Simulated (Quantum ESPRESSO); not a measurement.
# KScSe2 (invented, CuAu-ordered zincblende type): band edges, effective masses and transport, part 4 of 6

How do electrons and holes move in KScSe2 (invented, CuAu-ordered zincblende type)? Find the band edges, their curvature and the transport coefficients against doping.

Quantum ESPRESSO 7.5; DFT PBE, scalar-relativistic, plane waves, SG15 norm-conserving pseudopotentials.

So far, gap on the ground-state mesh (eV): step 2 (a first look on a coarse mesh) 1.46; step 3 (relaxing the structure) 2.28. The relaxed cell has a = 4.313, c = 7.647 Å (conventional setting).

## (5) Bands over the whole zone

A mesh of 14×14×8 points at fixed density shows where the extrema lie and feeds the interpolation.

Contents of nscf.in:

```
&control
  verbosity = 'high'
   calculation = 'nscf'
   prefix = 'x'
   outdir = './tmp'
   pseudo_dir = './pseudo'
/
&system
  nbnd = 26
   ibrav = 0
   nat = 4
   ntyp = 3
   ecutwfc = 60.0
   occupations = 'fixed'
/
&electrons
  diago_full_acc = .true.
  diago_thr_init = 1.0d-9
   conv_thr = 1.0d-12
   mixing_beta = 0.7
   electron_maxstep = 100
/
ATOMIC_SPECIES
 K      39.0983  K.upf
 Sc     44.9559  Sc.upf
 Se     78.9710  Se.upf
CELL_PARAMETERS angstrom
     4.312750582    0.000000000    0.000000000
     0.000000000    4.312750582    0.000000000
     0.000000000    0.000000000    7.646644266
ATOMIC_POSITIONS crystal
 K      0.000000000   0.000000000   0.000000000
 Sc     0.500000000   0.500000000   0.500000000
 Se     0.000000000   0.500000000   0.311434223
 Se     0.500000000   0.000000000   0.688565777
K_POINTS automatic
 14 14 8 0 0 0
```

The run is started by

```sh
> OMP_NUM_THREADS=1 mpirun -n 4 pw.x -nk 4 -in nscf.in > nscf.out
```

Log:

```text
[banner, memory and clock lines left out]
Program PWSCF v.7.5

     Atomic positions and unit cell read from directory:
     ./tmp/x.save/

     Message from routine setup:
     using ibrav=0 with symmetry is DISCOURAGED, use correct ibrav instead

     G-vector sticks info

     bravais-lattice index     =            0
     lattice parameter (alat)  =       8.1499  a.u.
     unit-cell volume          =     959.7899 (a.u.)^3
     number of atoms/cell      =            4
     number of atomic types    =            3
     number of electrons       =        32.00
     number of Kohn-Sham states=           26
     kinetic-energy cutoff     =      60.0000  Ry
     charge density cutoff     =     240.0000  Ry
     Exchange-correlation= PBE
                           (   1   4   3   4   0   0   0)

     celldm(1)=   8.149917  celldm(2)=   0.000000  celldm(3)=   0.000000
     celldm(4)=   0.000000  celldm(5)=   0.000000  celldm(6)=   0.000000

     crystal axes: (cart. coord. in units of alat)
               a(1) = (   1.000000   0.000000   0.000000 )
               a(2) = (   0.000000   1.000000   0.000000 )
               a(3) = (   0.000000   0.000000   1.773032 )

     reciprocal axes: (cart. coord. in units 2 pi/alat)
               b(1) = (  1.000000  0.000000  0.000000 )
               b(2) = (  0.000000  1.000000  0.000000 )
               b(3) = (  0.000000  0.000000  0.564006 )

     PseudoPot. # 1 for K  read from file:
     ./pseudo/K.upf
     Pseudo is Norm-conserving, Zval =  9.0
     Using radial grid of  602 points,  6 beta functions with:
                l(1) =   0
                l(2) =   0
                l(3) =   1
                l(4) =   1
                l(5) =   2
                l(6) =   2

     PseudoPot. # 2 for Sc read from file:
     ./pseudo/Sc.upf
     Pseudo is Norm-conserving, Zval = 11.0
     Using radial grid of  602 points,  6 beta functions with:
                l(1) =   0
                l(2) =   0
                l(3) =   1
                l(4) =   1
                l(5) =   2
                l(6) =   2

     PseudoPot. # 3 for Se read from file:
     ./pseudo/Se.upf
     Pseudo is Norm-conserving, Zval =  6.0
     Using radial grid of  602 points,  6 beta functions with:
                l(1) =   0
                l(2) =   0
                l(3) =   1
                l(4) =   1
                l(5) =   2
                l(6) =   2

     atomic species   valence    mass     pseudopotential
     K                 9.00    39.09830     K ( 1.00)
     Sc               11.00    44.95590     Sc( 1.00)
     Se                6.00    78.97100     Se( 1.00)

      8 Sym. Ops. (no inversion) found

   Cartesian axes

     site n.     atom                  positions (alat units)
         1        K      tau(   1) = (   0.0000000   0.0000000   0.0000000  )
         2        Sc     tau(   2) = (   0.5000000   0.5000000   0.8865159  )
         3        Se     tau(   3) = (   0.0000000   0.5000000   0.5521828  )
         4        Se     tau(   4) = (   0.5000000   0.0000000   1.2208491  )

   Crystallographic axes

     site n.     atom                  positions (cryst. coord.)
         1        K      tau(   1) = (  0.0000000  0.0000000  0.0000000  )
         2        Sc     tau(   2) = (  0.5000000  0.5000000  0.5000000  )
         3        Se     tau(   3) = (  0.0000000  0.5000000  0.3114342  )
         4        Se     tau(   4) = (  0.5000000  0.0000000  0.6885658  )

     number of k points=   180
                       cart. coord. in units 2pi/alat
        k(    1) = (   0.0000000   0.0000000   0.0000000), wk =   0.0012755
        k(    2) = (   0.0000000   0.0000000   0.0705007), wk =   0.0025510
        k(    3) = (   0.0000000   0.0000000   0.1410014), wk =   0.0025510
        k(    4) = (   0.0000000   0.0000000   0.2115021), wk =   0.0025510
        k(    5) = (   0.0000000   0.0000000  -0.2820028), wk =   0.0012755
        k(    6) = (   0.0000000   0.0714286   0.0000000), wk =   0.0051020
        [...]

                       cryst. coord.
        k(    1) = (   0.0000000   0.0000000   0.0000000), wk =   0.0012755
        k(    2) = (   0.0000000   0.0000000   0.1250000), wk =   0.0025510
        k(    3) = (   0.0000000   0.0000000   0.2500000), wk =   0.0025510
        k(    4) = (   0.0000000   0.0000000   0.3750000), wk =   0.0025510
        k(    5) = (   0.0000000   0.0000000  -0.5000000), wk =   0.0012755
        k(    6) = (   0.0000000   0.0714286   0.0000000), wk =   0.0051020
        [...]

     Dense  grid:    60191 G-vectors     FFT dimensions: (  45,  45,  72)

     Dynamical RAM for                 wfc:       2.99 MB

     Dynamical RAM for     wfc (w. buffer):       2.99 MB

     Dynamical RAM for           str. fact:       2.76 MB

     Dynamical RAM for           local pot:       0.00 MB

     Dynamical RAM for          nlocal pot:       8.28 MB

     Dynamical RAM for                qrad:       3.73 MB

     Dynamical RAM for          rho,v,vnew:       6.09 MB

     Dynamical RAM for           G-vectors:       3.90 MB

     Dynamical RAM for          h,s,v(r/c):       0.12 MB

     Dynamical RAM for          <psi|beta>:       0.03 MB

     Dynamical RAM for                 psi:       5.98 MB

     Dynamical RAM for                hpsi:       5.98 MB

     Dynamical RAM for      wfcinit/wfcrot:       5.99 MB

     The potential is recalculated from file :
     ./tmp/x.save/charge-density

     Starting wfcs are random

     Band Structure Calculation
     Davidson diagonalization with overlap

     Computing kpt #:     1  of    45 on this pool

     Computing kpt #:     2  of    45 on this pool

     Computing kpt #:     3  of    45 on this pool

     Computing kpt #:     4  of    45 on this pool

     Computing kpt #:     5  of    45 on this pool

     Computing kpt #:     6  of    45 on this pool

     Computing kpt #:     7  of    45 on this pool

     Computing kpt #:     8  of    45 on this pool

     Computing kpt #:     9  of    45 on this pool

     Computing kpt #:    10  of    45 on this pool

     Computing kpt #:    11  of    45 on this pool

     Computing kpt #:    12  of    45 on this pool

     Computing kpt #:    13  of    45 on this pool

     Computing kpt #:    14  of    45 on this pool

     Computing kpt #:    15  of    45 on this pool

     Computing kpt #:    16  of    45 on this pool

[...]
c_bands:  1 eigenvalues not converged

[...]
c_bands:  1 eigenvalues not converged

[...]
Computing kpt #:    38  of    45 on this pool

     Computing kpt #:    39  of    45 on this pool

     Computing kpt #:    40  of    45 on this pool

     Computing kpt #:    41  of    45 on this pool

     Computing kpt #:    42  of    45 on this pool

     Computing kpt #:    43  of    45 on this pool

     Computing kpt #:    44  of    45 on this pool

     Computing kpt #:    45  of    45 on this pool

     ethr =  1.00E-09,  avg # of iterations = 59.6

     End of band structure calculation

          k = 0.0000 0.0000 0.0000 (  7535 PWs)   bands (ev):

   -46.2650 -26.6663 -24.9315 -24.8250 -24.8250 -10.2020 -10.1822 -10.1822
    -8.4706  -7.9884   0.6814   1.4573   1.4573   1.5391   2.7074   2.7074
     5.4152   5.5368   5.6006   6.1869   7.2081   7.2081   8.0498   8.4447
    10.3912  10.8134

          k = 0.0000 0.0000 0.0705 (  7511 PWs)   bands (ev):

   -46.2650 -26.6663 -24.9315 -24.8250 -24.8250 -10.2039 -10.1822 -10.1822
    -8.4546  -8.0032   0.7057   1.4579   1.4579   1.4981   2.7054   2.7054
     5.3960   5.5811   5.6007   6.2772   7.2190   7.2190   7.9133   8.5859
    10.1682  10.7255

          k = 0.0000 0.0000 0.1410 (  7484 PWs)   bands (ev):

   -46.2650 -26.6663 -24.9315 -24.8250 -24.8250 -10.2086 -10.1822 -10.1822
    -8.4109  -8.0439   0.7758   1.3890   1.4596   1.4596   2.7003   2.7003
     5.3607   5.6010   5.6873   6.5154   7.2459   7.2459   7.6932   8.8098
     9.6934  10.5136

          k = 0.0000 0.0000 0.2115 (  7512 PWs)   bands (ev):

   -46.2650 -26.6663 -24.9315 -24.8250 -24.8250 -10.2133 -10.1822 -10.1822
    -8.3544  -8.0976   0.8803   1.2472   1.4612   1.4612   2.6953   2.6953
     5.3356   5.6013   5.7929   6.8326   7.2735   7.2735   7.4735   8.9897
     9.2520  10.3094

     [... levels at further points cut ...]
          k =-0.5000-0.5000-0.2820 (  7568 PWs)   bands (ev):

   -46.2638 -26.6573 -24.9256 -24.8433 -24.8433 -10.2938 -10.2938 -10.0989
    -7.9855  -7.9855   0.4712   1.1220   1.2308   1.9876   1.9876   2.1921
     4.9847   4.9847   5.6366   5.7311   6.3525   8.2885   8.4814   8.4814
    10.4102  10.4102

     highest occupied, lowest unoccupied level (ev):     2.7074    4.9847

     XML data file, pseudopotentials, collected wavefunctions
```

The job ended after 2.5 min (4 MPI ranks of Arm Neoverse V2, shared host; peak memory 0.08 GiB).

This step gave:

```
gap on the band mesh : 2.277 eV
```

## (6) Bands along a path

The levels are followed along a path through the zone.

A path through the symmetry points, for the eye.

bands.in, as its differences from nscf.in of step 5:

```diff
@@ -2,3 +2,3 @@
   verbosity = 'high'
-   calculation = 'nscf'
+   calculation = 'bands'
    prefix = 'x'
@@ -35,3 +35,12 @@
  Se     0.500000000   0.000000000   0.688565777
-K_POINTS automatic
- 14 14 8 0 0 0
+K_POINTS crystal
+ 75
+   0.000000000  0.000000000  0.000000000 1
+   0.000000000  0.062500000  0.000000000 1
+   0.000000000  0.125000000  0.000000000 1
+   0.000000000  0.187500000  0.000000000 1
+   0.000000000  0.250000000  0.000000000 1
+   0.000000000  0.312500000  0.000000000 1
+   0.000000000  0.375000000  0.000000000 1
+   0.000000000  0.437500000  0.000000000 1
+      [... 67 more points cut here ...]
```

The run is started by

```sh
> OMP_NUM_THREADS=1 mpirun -n 4 pw.x -nk 4 -in bands.in > bands.out
```

Log:

```text
[banner, memory and clock lines left out]
Program PWSCF v.7.5

     Atomic positions and unit cell read from directory:
     ./tmp/x.save/

     Message from routine setup:
     using ibrav=0 with symmetry is DISCOURAGED, use correct ibrav instead

     G-vector sticks info

     bravais-lattice index     =            0
     lattice parameter (alat)  =       8.1499  a.u.
     unit-cell volume          =     959.7899 (a.u.)^3
     number of atoms/cell      =            4
     number of atomic types    =            3
     number of electrons       =        32.00
     number of Kohn-Sham states=           26
     kinetic-energy cutoff     =      60.0000  Ry
     charge density cutoff     =     240.0000  Ry
     Exchange-correlation= PBE
                           (   1   4   3   4   0   0   0)

     celldm(1)=   8.149917  celldm(2)=   0.000000  celldm(3)=   0.000000
     celldm(4)=   0.000000  celldm(5)=   0.000000  celldm(6)=   0.000000

     crystal axes: (cart. coord. in units of alat)
               a(1) = (   1.000000   0.000000   0.000000 )
               a(2) = (   0.000000   1.000000   0.000000 )
               a(3) = (   0.000000   0.000000   1.773032 )

     reciprocal axes: (cart. coord. in units 2 pi/alat)
               b(1) = (  1.000000  0.000000  0.000000 )
               b(2) = (  0.000000  1.000000  0.000000 )
               b(3) = (  0.000000  0.000000  0.564006 )

     PseudoPot. # 1 for K  read from file:
     ./pseudo/K.upf
     Pseudo is Norm-conserving, Zval =  9.0
     Using radial grid of  602 points,  6 beta functions with:
                l(1) =   0
                l(2) =   0
                l(3) =   1
                l(4) =   1
                l(5) =   2
                l(6) =   2

     PseudoPot. # 2 for Sc read from file:
     ./pseudo/Sc.upf
     Pseudo is Norm-conserving, Zval = 11.0
     Using radial grid of  602 points,  6 beta functions with:
                l(1) =   0
                l(2) =   0
                l(3) =   1
                l(4) =   1
                l(5) =   2
                l(6) =   2

     PseudoPot. # 3 for Se read from file:
     ./pseudo/Se.upf
     Pseudo is Norm-conserving, Zval =  6.0
     Using radial grid of  602 points,  6 beta functions with:
                l(1) =   0
                l(2) =   0
                l(3) =   1
                l(4) =   1
                l(5) =   2
                l(6) =   2

     atomic species   valence    mass     pseudopotential
     K                 9.00    39.09830     K ( 1.00)
     Sc               11.00    44.95590     Sc( 1.00)
     Se                6.00    78.97100     Se( 1.00)

      8 Sym. Ops. (no inversion) found

   Cartesian axes

     site n.     atom                  positions (alat units)
         1        K      tau(   1) = (   0.0000000   0.0000000   0.0000000  )
         2        Sc     tau(   2) = (   0.5000000   0.5000000   0.8865159  )
         3        Se     tau(   3) = (   0.0000000   0.5000000   0.5521828  )
         4        Se     tau(   4) = (   0.5000000   0.0000000   1.2208491  )

   Crystallographic axes

     site n.     atom                  positions (cryst. coord.)
         1        K      tau(   1) = (  0.0000000  0.0000000  0.0000000  )
         2        Sc     tau(   2) = (  0.5000000  0.5000000  0.5000000  )
         3        Se     tau(   3) = (  0.0000000  0.5000000  0.3114342  )
         4        Se     tau(   4) = (  0.5000000  0.0000000  0.6885658  )

     number of k points=    75
                       cart. coord. in units 2pi/alat
        k(    1) = (   0.0000000   0.0000000   0.0000000), wk =   0.0266667
        k(    2) = (   0.0000000   0.0625000   0.0000000), wk =   0.0266667
        k(    3) = (   0.0000000   0.1250000   0.0000000), wk =   0.0266667
        k(    4) = (   0.0000000   0.1875000   0.0000000), wk =   0.0266667
        k(    5) = (   0.0000000   0.2500000   0.0000000), wk =   0.0266667
        k(    6) = (   0.0000000   0.3125000   0.0000000), wk =   0.0266667
        [...]

                       cryst. coord.
        k(    1) = (   0.0000000   0.0000000   0.0000000), wk =   0.0266667
        k(    2) = (   0.0000000   0.0625000   0.0000000), wk =   0.0266667
        k(    3) = (   0.0000000   0.1250000   0.0000000), wk =   0.0266667
        k(    4) = (   0.0000000   0.1875000   0.0000000), wk =   0.0266667
        k(    5) = (   0.0000000   0.2500000   0.0000000), wk =   0.0266667
        k(    6) = (   0.0000000   0.3125000   0.0000000), wk =   0.0266667
        [...]

     Dense  grid:    60191 G-vectors     FFT dimensions: (  45,  45,  72)

     Dynamical RAM for                 wfc:       2.99 MB

     Dynamical RAM for     wfc (w. buffer):       2.99 MB

     Dynamical RAM for           str. fact:       2.76 MB

     Dynamical RAM for           local pot:       0.00 MB

     Dynamical RAM for          nlocal pot:       8.28 MB

     Dynamical RAM for                qrad:       3.73 MB

     Dynamical RAM for          rho,v,vnew:       6.09 MB

     Dynamical RAM for           G-vectors:       3.90 MB

     Dynamical RAM for          h,s,v(r/c):       0.12 MB

     Dynamical RAM for          <psi|beta>:       0.03 MB

     Dynamical RAM for                 psi:       5.98 MB

     Dynamical RAM for                hpsi:       5.98 MB

     Dynamical RAM for      wfcinit/wfcrot:       5.99 MB

     The potential is recalculated from file :
     ./tmp/x.save/charge-density

     Starting wfcs are random

     Band Structure Calculation
     Davidson diagonalization with overlap

     Computing kpt #:     1  of    19 on this pool

     Computing kpt #:     2  of    19 on this pool

     Computing kpt #:     3  of    19 on this pool

     Computing kpt #:     4  of    19 on this pool

     Computing kpt #:     5  of    19 on this pool

     Computing kpt #:     6  of    19 on this pool

     Computing kpt #:     7  of    19 on this pool

     Computing kpt #:     8  of    19 on this pool

     Computing kpt #:     9  of    19 on this pool

     Computing kpt #:    10  of    19 on this pool

     Computing kpt #:    11  of    19 on this pool

     Computing kpt #:    12  of    19 on this pool

     Computing kpt #:    13  of    19 on this pool

     Computing kpt #:    14  of    19 on this pool

     Computing kpt #:    15  of    19 on this pool

     Computing kpt #:    16  of    19 on this pool

     Computing kpt #:    17  of    19 on this pool

     Computing kpt #:    18  of    19 on this pool

     Computing kpt #:    19  of    19 on this pool

     ethr =  1.00E-09,  avg # of iterations = 60.9

     End of band structure calculation

          k = 0.0000 0.0000 0.0000 (  7535 PWs)   bands (ev):

   -46.2650 -26.6663 -24.9315 -24.8250 -24.8250 -10.2020 -10.1822 -10.1822
    -8.4706  -7.9884   0.6814   1.4573   1.4573   1.5391   2.7074   2.7074
     5.4152   5.5368   5.6006   6.1869   7.2081   7.2081   8.0498   8.4447
    10.3912  10.8134

          k = 0.0000 0.0625 0.0000 (  7512 PWs)   bands (ev):

   -46.2650 -26.6662 -24.9314 -24.8257 -24.8249 -10.2037 -10.1834 -10.1819
    -8.4612  -7.9884   0.6992   1.4071   1.4615   1.5546   2.6452   2.7054
     5.4248   5.5915   5.6097   6.1775   7.1735   7.1965   8.1333   8.5003
    10.4075  10.8055

          k = 0.0000 0.1250 0.0000 (  7506 PWs)   bands (ev):

   -46.2649 -26.6657 -24.9311 -24.8278 -24.8248 -10.2127 -10.1829 -10.1811
    -8.4339  -7.9889   0.7477   1.2954   1.4736   1.5729   2.4832   2.6997
     5.4268   5.6370   5.7432   6.1829   7.0912   7.1615   8.3211   8.6616
    10.4219  10.7365

          k = 0.0000 0.1875 0.0000 (  7502 PWs)   bands (ev):

   -46.2648 -26.6649 -24.9307 -24.8309 -24.8247 -10.2302 -10.1798 -10.1778
    -8.3915  -7.9911   0.8031   1.1702   1.4919   1.5785   2.2782   2.6910
     5.4085   5.6827   5.8946   6.3000   6.9767   7.1033   8.5279   8.8797
    10.3413  10.6042

     [... levels at further points cut ...]
          k = 0.5000 0.5000 0.2820 (  7568 PWs)   bands (ev):

   -46.2638 -26.6573 -24.9256 -24.8433 -24.8433 -10.2938 -10.2938 -10.0989
    -7.9855  -7.9855   0.4712   1.1220   1.2308   1.9876   1.9876   2.1921
     4.9847   4.9847   5.6366   5.7311   6.3525   8.2885   8.4814   8.4814
    10.4102  10.4102

     XML data file, pseudopotentials, collected wavefunctions
```

The job ended after 64 s (4 MPI ranks; peak memory 0.08 GiB; 4.3 min of CPU time).

Electronic bands along the path, in eV, zero at the Fermi or highest occupied level of the dense run; v1 is the highest filled band, c1 the lowest empty one:

| point | v4 | v3 | v2 | v1 | c1 | c2 | c3 | c4 |
| --- | --- | --- | --- | --- | --- | --- | --- | --- |
| Γ | -1.25 | -1.17 | 0.00 | 0.00 | 2.71 | 2.83 | 2.89 | 3.48 |
| X | -1.31 | -1.14 | -0.76 | -0.06 | 2.72 | 3.30 | 3.35 | 3.49 |
| M | -1.38 | -0.72 | -0.72 | -0.23 | 2.28 | 2.28 | 2.89 | 3.24 |
| Γ | -1.25 | -1.17 | 0.00 | 0.00 | 2.71 | 2.83 | 2.89 | 3.48 |
| Z | -1.25 | -1.25 | -0.01 | -0.01 | 2.62 | 2.89 | 3.13 | 4.36 |
| R | -1.28 | -1.14 | -0.49 | -0.06 | 2.73 | 3.33 | 3.34 | 3.65 |
| A | -1.48 | -0.72 | -0.72 | -0.52 | 2.28 | 2.28 | 2.93 | 3.02 |
| Z | -1.25 | -1.25 | -0.01 | -0.01 | 2.62 | 2.89 | 3.13 | 4.36 |
| jump to X | -1.31 | -1.14 | -0.76 | -0.06 | 2.72 | 3.30 | 3.35 | 3.49 |
| R | -1.28 | -1.14 | -0.49 | -0.06 | 2.73 | 3.33 | 3.34 | 3.65 |
| jump to M | -1.38 | -0.72 | -0.72 | -0.23 | 2.28 | 2.28 | 2.89 | 3.24 |
| A | -1.48 | -0.72 | -0.72 | -0.52 | 2.28 | 2.28 | 2.93 | 3.02 |

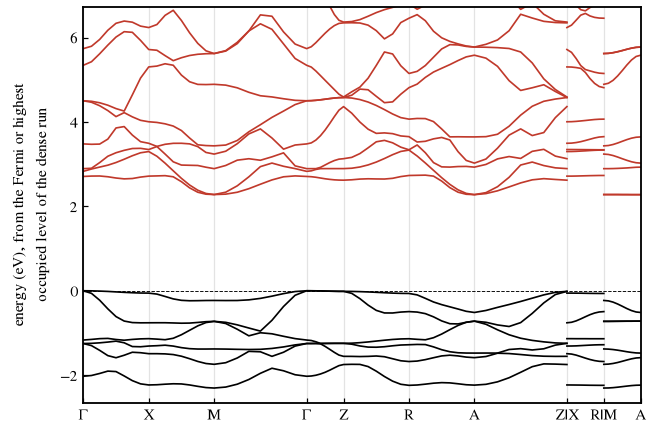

Electronic bands along the path; lines of filled and empty bands in two colours.

The path shows an indirect gap of 2.28 eV (valence top at Γ, conduction bottom at A). The least direct gap is 2.51 eV.

(Continued in part 5 of 6.)

[Launcher and loader lines and one remark on files are left out of these logs.]

[Logs are printed without paths, hosts, clocks, repeated set-up lines and the standing remarks that a program may print on its own settings, such as how far it seeks lower states.]

[Hosts, paths, dates, database ids (printed as entryN), source tags and the programs' standing remarks are cut or masked in the printed files.]
